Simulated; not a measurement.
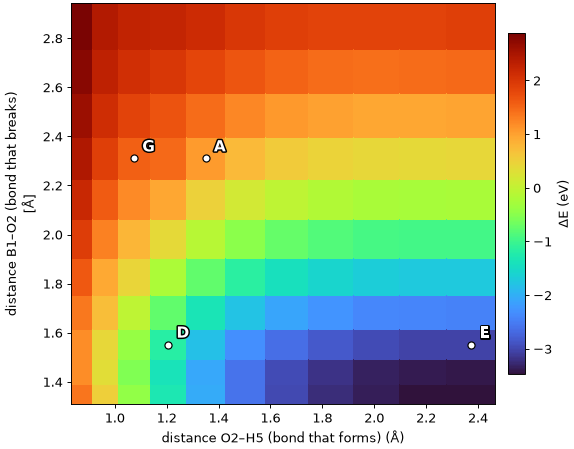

The reacting system CH4BFO2 (fragments CH₄BFO₂ where the first distance is long, CH₂BFO + H₂O where the second is long). Coordinates scanned: (1) distance O2–H5 (bond that forms); (2) distance B1–O2 (bond that breaks). Relaxed at each point: all other coordinates. The grid has 11 × 11 points. Points are written as (first, second). All energies are given in eV relative to a guessed transition structure relaxed with its forming and breaking bonds held. Energies and slopes of some neighbouring points disagree (a jump in structure or state, or too coarse a mesh). The reference is spin-restricted, so regions where a bond is pulled apart into radicals lie too high. Method: RKS PBE-D4/def2-SVP.

Drawn: one coloured cell a grid point, lettered points.

Question: Is A the lowest point of the computed grid?

Answer: No. A lies 4.53 eV above the lowest grid point, which is at (2.373 Å, 1.350 Å).

Question: Rank the lettered points by energy, lowest first.

Answer: E (−3.04 eV), D (−1.19 eV), A (1.06 eV), G (1.56 eV).

The run behind this (9 atoms in its input) took 34 min on one thread of Arm Neoverse V2. The command was `dft run input.yaml --threads 1 --pin off --max-ram 2560MiB --backend cpu --events-out ev --progress --plain --runs-dir out`. The host was shared with other jobs. The program was a development build.
